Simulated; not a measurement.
## Run report: SbSi₆₂ (charge −2), nudged elastic band (part 1 of 4)

The run: nudged elastic band of SbSi₆₂ (defect cell, 63 atoms in the cell, total charge −2). Method and program: DFT PBE, scalar-relativistic, plane waves, PAW, PAW set soft_1, spin-polarised.

It belongs to a series of runs on one base structure; here: band between the two ends.

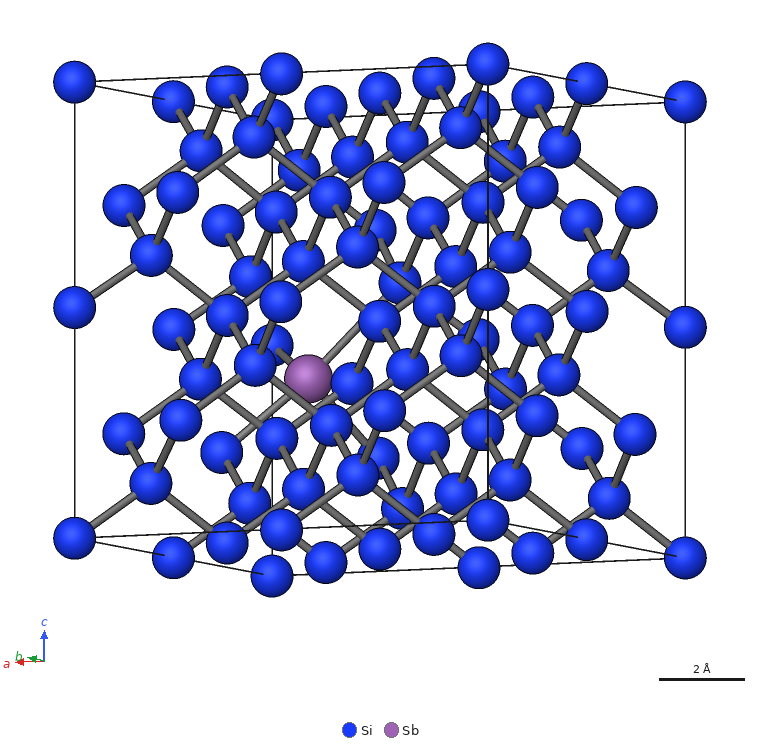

Figure 1. The structure as given in the input (ball-and-stick view of the cell of the calculation, seen at an oblique angle). An atom can appear more than once, as a periodic image.

Input:
```yaml
crystal:
  lattice:
    - [10.86, 0.0, 0.0]
    - [0.0, 10.86, 0.0]
    - [0.0, 0.0, 10.86]
  atoms:
    - { symbol: Si, position: [0.49916602, 0.00071998, -0.00178089] }
    - { symbol: Si, position: [0.62496731, 0.12463312, 0.12270882] }
    - { symbol: Si, position: [0.7506525, 0.24959041, -0.00107933] }
    - { symbol: Si, position: [0.87479154, 0.37599352, 0.12327835] }
    - { symbol: Si, position: [0.74414005, -0.00174548, 0.24847679] }
    - { symbol: Sb, position: [0.83661906, 0.15737192, 0.41275387] }
    - { symbol: Si, position: [-6.937e-05, 0.00075051, -0.00019896] }
    - { symbol: Si, position: [0.12442493, 0.12532016, 0.12527367] }
    - { symbol: Si, position: [0.2498525, 0.25006677, -0.00036878] }
    - { symbol: Si, position: [0.37577047, 0.37506376, 0.12419827] }
    - { symbol: Si, position: [0.5012828, 0.49871468, -0.00224697] }
    - { symbol: Si, position: [0.62623629, 0.62346151, 0.12348675] }
    - { symbol: Si, position: [0.75012316, 0.75097726, 7.439e-05] }
    - { symbol: Si, position: [0.87448743, 0.87708468, 0.12523338] }
    - { symbol: Si, position: [0.24984705, 0.00053493, 0.24978691] }
    - { symbol: Si, position: [0.37561468, 0.12492666, 0.37487085] }
    - { symbol: Si, position: [0.50222464, 0.25003207, 0.25074745] }
    - { symbol: Si, position: [0.62798469, 0.37416962, 0.37608743], spin: 0.12 }
    - { symbol: Si, position: [0.75046106, 0.49877505, 0.2505434] }
    - { symbol: Si, position: [0.87512046, 0.62483616, 0.3745995] }
    - { symbol: Si, position: [0.50145464, 1.625e-05, 0.49876054] }
    - { symbol: Si, position: [0.6317182, 0.12333829, 0.6179678], spin: 0.12 }
    - { symbol: Si, position: [0.8742812, 0.37264518, 0.61999551], spin: 0.12 }
    - { symbol: Si, position: [0.75093264, -0.0002343, 0.74827097] }
    - { symbol: Si, position: [0.87482333, 0.12493874, 0.87408686] }
    - { symbol: Si, position: [-0.00024792, 0.50061191, -0.00150475] }
    - { symbol: Si, position: [0.12581178, 0.62479339, 0.12398037] }
    - { symbol: Si, position: [0.25045364, 0.74974617, -0.00069655] }
    - { symbol: Si, position: [0.37424013, 0.87561369, 0.12398757] }
    - { symbol: Si, position: [0.00038127, 0.25471906, 0.249709] }
    - { symbol: Si, position: [0.12649774, 0.37620217, 0.37518303] }
    - { symbol: Si, position: [0.25142984, 0.50002126, 0.24949123] }
    - { symbol: Si, position: [0.3733162, 0.62593799, 0.37582359] }
    - { symbol: Si, position: [0.49952892, 0.74791619, 0.24852117] }
    - { symbol: Si, position: [0.62398399, 0.87304028, 0.37458628] }
    - { symbol: Si, position: [0.00042805, -0.00047608, 0.50576701] }
    - { symbol: Si, position: [0.12719655, 0.1246682, 0.62493379] }
    - { symbol: Si, position: [0.25088453, 0.2495957, 0.49912159] }
    - { symbol: Si, position: [0.3771888, 0.37406819, 0.62277352] }
    - { symbol: Si, position: [0.50153659, 0.49930073, 0.49738883] }
    - { symbol: Si, position: [0.62665912, 0.6234437, 0.62304088] }
    - { symbol: Si, position: [0.75064392, 0.74955088, 0.49912872] }
    - { symbol: Si, position: [0.87535598, 0.87294691, 0.62560841] }
    - { symbol: Si, position: [0.25173109, 1.595e-05, 0.75031062] }
    - { symbol: Si, position: [0.37517489, 0.12707882, 0.87426233] }
    - { symbol: Si, position: [0.50473774, 0.24738289, 0.74510593] }
    - { symbol: Si, position: [0.6268263, 0.37410519, 0.87269983] }
    - { symbol: Si, position: [0.75238532, 0.49783936, 0.7469487] }
    - { symbol: Si, position: [0.87329144, 0.62518475, 0.87538492] }
    - { symbol: Si, position: [0.00032394, 0.75090481, 0.24950462] }
    - { symbol: Si, position: [0.1233765, 0.87811386, 0.37547796] }
    - { symbol: Si, position: [-0.00052449, 0.4991445, 0.49915864] }
    - { symbol: Si, position: [0.12619931, 0.62378145, 0.62357209] }
    - { symbol: Si, position: [0.24879109, 0.75161532, 0.4993321] }
    - { symbol: Si, position: [0.37514075, 0.87567487, 0.62391172] }
    - { symbol: Si, position: [-0.00064423, 0.24996152, 0.74771664] }
    - { symbol: Si, position: [0.1249143, 0.37557289, 0.87456702] }
    - { symbol: Si, position: [0.2516778, 0.49838815, 0.74840552] }
    - { symbol: Si, position: [0.37482328, 0.62475085, 0.8745831] }
    - { symbol: Si, position: [0.50127062, 0.74930884, 0.74865637] }
    - { symbol: Si, position: [0.62531551, 0.87616748, 0.87492219] }
    - { symbol: Si, position: [0.00125891, 0.7478706, 0.75043713] }
    - { symbol: Si, position: [0.12558963, 0.87570459, 0.87576927] }
magnetization:
  spin_polarized: true
total_charge: -2
basis:
  ecutwfc: 420.0
kpoints:
  mp_grid: { grid: [1, 1, 1] }
hamiltonian:
  xc: pbe
  pseudopotentials: { kind: paw, paw: { folder: soft_1 } }
scf:
  occupations: { method: gaussian, width: 0.02 }
  lower_state_search: "off"
neb:
  images: 3
  f_tol: 0.05
  initial_path: idpp
  max_iterations: 29
  optimiser: lbfgs
  final_atoms:
    - { symbol: Si, position: [0.49940253, 0.0006103, 0.00046153] }
    - { symbol: Si, position: [0.62506833, 0.12556582, 0.12628327] }
    - { symbol: Si, position: [0.74972524, 0.25027476, 0.00057189] }
    - { symbol: Si, position: [0.87443418, 0.37493167, 0.12628327] }
    - { symbol: Si, position: [0.7490006, 0.00451446, 0.25451446] }
    - { symbol: Sb, position: [0.78783501, 0.21216499, 0.46216499] }
    - { symbol: Si, position: [-0.00180912, 0.00180912, 0.00222456] }
    - { symbol: Si, position: [0.1216399, 0.12785598, 0.1283601] }
    - { symbol: Si, position: [0.2499275, 0.24880879, 7.25e-05] }
    - { symbol: Si, position: [0.37329894, 0.37549061, 0.12466128] }
    - { symbol: Si, position: [0.49961583, 0.50038417, -0.00059221] }
    - { symbol: Si, position: [0.62450939, 0.62670106, 0.12466128] }
    - { symbol: Si, position: [0.75119121, 0.7500725, 7.25e-05] }
    - { symbol: Si, position: [0.87214402, 0.8783601, 0.1283601] }
    - { symbol: Si, position: [0.24777544, 0.00180912, 0.25180912] }
    - { symbol: Si, position: [0.37411187, 0.12579481, 0.37579481] }
    - { symbol: Si, position: [0.49807231, 0.25012545, 0.24933499] }
    - { symbol: Si, position: [0.62478852, 0.37521148, 0.36936812] }
    - { symbol: Si, position: [0.74987455, 0.50192769, 0.24933499] }
    - { symbol: Si, position: [0.87420519, 0.62588813, 0.37579481] }
    - { symbol: Si, position: [0.49807231, -0.00066501, 0.50012545] }
    - { symbol: Si, position: [0.62478852, 0.11936812, 0.62521148] }
    - { symbol: Si, position: [0.88063188, 0.37521148, 0.62521148] }
    - { symbol: Si, position: [0.74987455, -0.00066501, 0.75192769] }
    - { symbol: Si, position: [0.87420519, 0.12579481, 0.87588813] }
    - { symbol: Si, position: [-0.0006103, 0.50059747, 0.00046153] }
    - { symbol: Si, position: [0.1234489, 0.62669722, 0.1265511] }
    - { symbol: Si, position: [0.24957592, 0.75042408, 0.00042408] }
    - { symbol: Si, position: [0.37330278, 0.8765511, 0.1265511] }
    - { symbol: Si, position: [-0.00451446, 0.2509994, 0.25451446] }
    - { symbol: Si, position: [0.12371673, 0.37493167, 0.37556582] }
    - { symbol: Si, position: [0.24953847, 0.50059747, 0.2506103] }
    - { symbol: Si, position: [0.37527628, 0.62472372, 0.37565607] }
    - { symbol: Si, position: [0.49940253, 0.75046153, 0.2506103] }
    - { symbol: Si, position: [0.62506833, 0.87628327, 0.37556582] }
    - { symbol: Si, position: [-0.00451446, 0.00451446, 0.5009994] }
    - { symbol: Si, position: [0.12371673, 0.12556582, 0.62493167] }
    - { symbol: Si, position: [0.24942811, 0.25027476, 0.50027476] }
    - { symbol: Si, position: [0.37554262, 0.37493584, 0.62493584] }
    - { symbol: Si, position: [0.50159449, 0.49840551, 0.49929965] }
    - { symbol: Si, position: [0.62506416, 0.62445738, 0.62493584] }
    - { symbol: Si, position: [0.74972524, 0.75057189, 0.50027476] }
    - { symbol: Si, position: [0.87443418, 0.87628327, 0.62493167] }
    - { symbol: Si, position: [0.24953847, 0.0006103, 0.75059747] }
    - { symbol: Si, position: [0.37527628, 0.12565607, 0.87472372] }
    - { symbol: Si, position: [0.50159449, 0.24929965, 0.74840551] }
    - { symbol: Si, position: [0.62506416, 0.37493584, 0.87445738] }
    - { symbol: Si, position: [0.75070035, 0.49840551, 0.74840551] }
    - { symbol: Si, position: [0.87434393, 0.62472372, 0.87472372] }
    - { symbol: Si, position: [-0.00180912, 0.75222456, 0.25180912] }
    - { symbol: Si, position: [0.1216399, 0.8783601, 0.37785598] }
    - { symbol: Si, position: [0.00066501, 0.50192769, 0.50012545] }
    - { symbol: Si, position: [0.12533872, 0.62670106, 0.62549061] }
    - { symbol: Si, position: [0.2499275, 0.7500725, 0.49880879] }
    - { symbol: Si, position: [0.37329894, 0.87466128, 0.62549061] }
    - { symbol: Si, position: [0.00066501, 0.25012545, 0.75192769] }
    - { symbol: Si, position: [0.12533872, 0.37549061, 0.87670106] }
    - { symbol: Si, position: [0.25059221, 0.50038417, 0.75038417] }
    - { symbol: Si, position: [0.37428146, 0.62571854, 0.87571854] }
    - { symbol: Si, position: [0.49961583, 0.74940779, 0.75038417] }
    - { symbol: Si, position: [0.62450939, 0.87466128, 0.87670106] }
    - { symbol: Si, position: [-0.0006103, 0.75046153, 0.75059747] }
    - { symbol: Si, position: [0.1234489, 0.8765511, 0.87669722] }
  order_check: true
```

Command:
```bash
dft run input.yaml --threads 4 --pin off --max-ram 10240MiB --backend cpu --events-out ev --progress --plain --runs-dir out
```

The program's output:
```
Warning: neb: disabling space-group detection — the band's intermediate images generally break the endpoint symmetry, so no spatial operation reduces the k-mesh or symmetrises the density, except that a semilocal band can use its path's symmetry ahead of convergence; time reversal is kept, so that k and −k are solved as one point where they differ and the mesh holds both, and exact exchange and, on two spinor components, a DFT+U term hold to it where the run has them: on two components no moment then forms, and a state that bears one, which a typed moment (crystal.atoms[].spin; refused beside efield: under a hybrid functional) reaches, can lie lower, under hf by electronvolts; crystal.symmetry.detect: false (a key that needs symmetry detection or time reversal refuses this as the deck is read) with time_reversal: false beside it drops time reversal too
Engine: dft, aarch64-unknown-linux-gnu
Pseudopotentials: kind: paw
Pseudopotential: Si, paw, valence charge 4, recommended cutoff 420 eV (normal), [file]
Pseudopotential: Sb, paw, valence charge 15, recommended cutoff 420 eV (normal), [file]
Functional definition: PBE
  parameter kappa = 0.804
  parameter beta = 0.06672455060314922
  exchange = pbe_x(kappa = kappa, mu = beta*pi^2/3)
  correlation = pbe_c(beta = beta)
parallel-image band execution: 3 concurrent image workers
NEB image 0
Crystal: 63 atoms, lattice volume = 1280.824 Å³
Basis set: ecut = 420 eV, 25173 PW (Γ), exchange–correlation on 150×150×150 points (8 copies of the dense FFT grid, shifted against one another)
Bands: 196, of which v1, the nominal top of the filled ones, is band 133 counted from 1 (132 counted from 0)
Symmetry: 1 space group operations
k-points: 1
Non-local potential: Si, projectors of the file, l = 0: 2, l = 1: 2, l = 2: 1
Non-local potential: Sb, projectors of the file, l = 0: 2, l = 1: 2, l = 2: 2, l = 3: 1
PAW form: soft (Blöchl's): semilocal exchange-correlation on the pseudo side does not see the compensation charge
PAW one-centre angular grid: Si, 110 points (default); XC on 64 Gauss nodes
PAW one-centre angular grid: Sb, 590 points (default); XC on 64 Gauss nodes
Initial density: superposition of atomic densities (chi_scale 0.1, normalization cell)
Starting moments: Σ|m| = 0.36 μB on 3 of 63 sites
Initial wavefunctions: pseudopotential atomic-orbital guess
Functional: x = pbe(κ = 0.804, μ = 0.2195149727645171), c = pbe(β = 0.06672455060314922)
SCF iter   1: F=—  HF=-45888.102012 eV  |F-HF|=—  |Δ(HF+E_count)|=         —  Δρ=2.35e-2 (↑2.35e-2 ↓2.34e-2)  dr2=2.87e1  dr2_m=7.13e-3  M=0.995 μB ∫|m|=1.008 μB  β_m=1.00  ethr=3.10e-3  ⟨swp⟩=7.0  Hψ=2040  notcnv=0  defer=56
preconditioner: auto → Kerker (q_TF=auto, 2.098 Å⁻¹)  [metal: Δε(μ)=0.004 eV  Ē_g=8.014 eV  σ=0.020 eV  W_gap=0.11  n_scr=202 (ndim 8)  ℏωp=16.6 eV  f_vac=0.000  D(μ)=71.63/eV (n_scr^D=738)]
spin=Collinear: Kerker preconditioning applied to the charge; magnetization (m = ρ↑ − ρ↓) channel mixes plain (no charge-response kernel on spin).
SCF iter   2: F=—  HF=-45885.465344 eV  |F-HF|=—  |Δ(HF+E_count)|=    2.64e0  Δρ=1.80e-2 (↑1.80e-2 ↓1.79e-2)  dr2=1.75e1  dr2_m=9.77e-3  M=1.968 μB ∫|m|=2.007 μB  β_m=1.00  ethr=3.10e-3  ⟨swp⟩=1.0  Hψ=452  notcnv=0  defer=62
preconditioner: auto → Resta (q_TF=auto, 2.098 Å⁻¹)  ε∞=5.3  [insulator: Δε(μ)=0.073 eV  Ē_g=7.988 eV  σ=0.020 eV  W_gap=0.52  n_scr=202 (ndim 8)  ℏωp=16.6 eV  f_vac=0.000  D(μ)=79.93/eV (n_scr^D=798)  ε∞_Penn≈5.3]
spin=Collinear: Resta preconditioning applied to the charge; magnetization (m = ρ↑ − ρ↓) channel mixes plain (no charge-response kernel on spin).
SCF iter   3: F=—  HF=-45881.510288 eV  |F-HF|=—  |Δ(HF+E_count)|=    3.96e0  Δρ=2.96e-3 (↑2.96e-3 ↓2.69e-3)  dr2=7.94e-1  dr2_m=4.71e-3  M=2.776 μB ∫|m|=2.856 μB  β_m=1.00  ethr=3.10e-3  ⟨swp⟩=3.0  Hψ=564  notcnv=0  defer=62
SCF iter   4: F=—  HF=-45881.518060 eV  |F-HF|=—  |Δ(HF+E_count)|=   7.77e-3  Δρ=2.29e-3 (↑2.29e-3 ↓2.15e-3)  dr2=3.49e-1  dr2_m=1.36e-3  M=3.000 μB ∫|m|=3.155 μB  β_m=1.00  ethr=3.00e-4  ⟨swp⟩=3.0  Hψ=748  notcnv=0  defer=108
SCF iter   5: F=—  HF=-45881.626072 eV  |F-HF|=—  |Δ(HF+E_count)|=   1.08e-1  Δρ=9.82e-4 (↑9.82e-4 ↓9.75e-4)  dr2=1.00e-1  dr2_m=2.14e-4  M=3.000 μB ∫|m|=3.218 μB  β_m=1.00  ethr=1.32e-4  ⟨swp⟩=3.0  Hψ=583  notcnv=0  defer=108
SCF iter   6: F=—  HF=-45881.658782 eV  |F-HF|=—  |Δ(HF+E_count)|=   3.27e-2  Δρ=3.50e-4 (↑3.50e-4 ↓3.41e-4)  dr2=7.36e-3  dr2_m=5.44e-5  M=3.000 μB ∫|m|=3.232 μB  β_m=1.00  ethr=3.78e-5  ⟨swp⟩=3.0  Hψ=495  notcnv=0  defer=108
SCF iter   7: F=—  HF=-45881.666523 eV  |F-HF|=—  |Δ(HF+E_count)|=   7.74e-3  Δρ=1.59e-4 (↑1.59e-4 ↓1.36e-4)  dr2=1.71e-3  dr2_m=2.17e-5  M=3.000 μB ∫|m|=3.234 μB  β_m=1.00  ethr=2.78e-6  ⟨swp⟩=2.0  Hψ=567  notcnv=0  defer=108
SCF iter   8: F=—  HF=-45881.666338 eV  |F-HF|=—  |Δ(HF+E_count)|=   1.85e-4  Δρ=5.87e-5 (↑5.87e-5 ↓5.85e-5)  dr2=1.36e-4  dr2_m=2.82e-6  M=3.000 μB ∫|m|=3.236 μB  β_m=0.30  ethr=6.45e-7  ⟨swp⟩=2.0  Hψ=549  notcnv=0  defer=108
Mixer restart at iter 8: flushing history
spin-set hold released at iteration 8 (site moments contracting): the magnetisation degrees of freedom join the quasi-Newton model from the next iteration; the mixer history was flushed
SCF iter   9: F=—  HF=-45881.666286 eV  |F-HF|=—  |Δ(HF+E_count)|=   5.16e-5  Δρ=4.47e-5 (↑4.47e-5 ↓4.26e-5)  dr2=6.84e-5  dr2_m=1.75e-6  M=3.000 μB ∫|m|=3.236 μB  β_m=0.65  ethr=5.14e-8  ⟨swp⟩=2.0  Hψ=289  notcnv=0  defer=108
SCF iter  10: F=—  HF=-45881.665688 eV  |F-HF|=—  |Δ(HF+E_count)|=   5.99e-4  Δρ=9.98e-6 (↑9.71e-6 ↓9.98e-6)  dr2=1.58e-5  dr2_m=1.25e-7  M=3.000 μB ∫|m|=3.236 μB  β_m=0.63  ethr=2.58e-8  ⟨swp⟩=2.0  Hψ=648  notcnv=0  defer=108
SCF iter  11: F=—  HF=-45881.665688 eV  |F-HF|=—  |Δ(HF+E_count)|=   1.52e-7  Δρ=5.99e-6 (↑5.99e-6 ↓4.68e-6)  dr2=1.77e-6  dr2_m=7.42e-8  M=3.000 μB ∫|m|=3.236 μB  β_m=0.81  ethr=5.95e-9  ⟨swp⟩=2.0  Hψ=383  notcnv=0  defer=108
SCF iter  12: F=—  HF=-45881.665690 eV  |F-HF|=—  |Δ(HF+E_count)|=   2.95e-6  Δρ=1.83e-6 (↑1.83e-6 ↓1.46e-6)  dr2=1.99e-7  dr2_m=1.13e-8  M=3.000 μB ∫|m|=3.236 μB  β_m=0.86  ethr=6.69e-10  ⟨swp⟩=2.0  Hψ=540  notcnv=0  defer=108
iter 13 did not close the SCF: its close was put off for a magnetic moment that had not settled (scf_convergence_deferred on its scf_iter line)
SCF iter  13: F=-45881.665691 eV  HF=-45881.665691 eV  |F-HF|=1.48e-8  |Δ(HF+E_count)|=   1.61e-7  Δρ=7.82e-7 (↑7.82e-7 ↓5.66e-7)  dr2=4.53e-8  dr2_m=2.25e-9  M=3.000 μB ∫|m|=3.236 μB  β_m=0.93  ethr=3.77e-11  ⟨swp⟩=5.0  Hψ=1188  notcnv=0
iter 14 did not close the SCF: its close was put off for a magnetic moment that had not settled (scf_convergence_deferred on its scf_iter line)
SCF iter  14: F=-45881.665691 eV  HF=-45881.665691 eV  |F-HF|=8.19e-9  |Δ(HF+E_count)|=   1.48e-8  Δρ=2.78e-7 (↑2.78e-7 ↓2.39e-7)  dr2=1.21e-8  dr2_m=2.89e-10  M=3.000 μB ∫|m|=3.236 μB  β_m=0.90  ethr=1.71e-11  ⟨swp⟩=2.0  Hψ=1191  notcnv=0
SCF iter  15: F=-45881.665691 eV  HF=-45881.665691 eV  |F-HF|=1.67e-10  |Δ(HF+E_count)|=   1.05e-9  Δρ=9.19e-8 (↑8.40e-8 ↓9.19e-8)  dr2=5.97e-10  dr2_m=4.37e-11  M=3.000 μB ∫|m|=3.236 μB  ethr=4.56e-12  ⟨swp⟩=1.5  Hψ=867  notcnv=0
SCF 1 converged in 15 iterations: F = -45881.665691 eV  dr2 = 5.97e-10
  greatest PAW one-centre occupation: 0.996 electrons in one spin orbital (limit 2), on the Sb atom at site 5 (counted from 0), in its partial waves of l = 2
NSCF: frozen V_eff on 1 k-points
NEB image 4
```

Timing: the PBE path search behind this (63 atoms in its input) took 15 min (wall time) on 4 threads of Arm Neoverse V1, with a peak memory of 4.6 GiB. The host was shared, so the time is rough. The program was a development build.
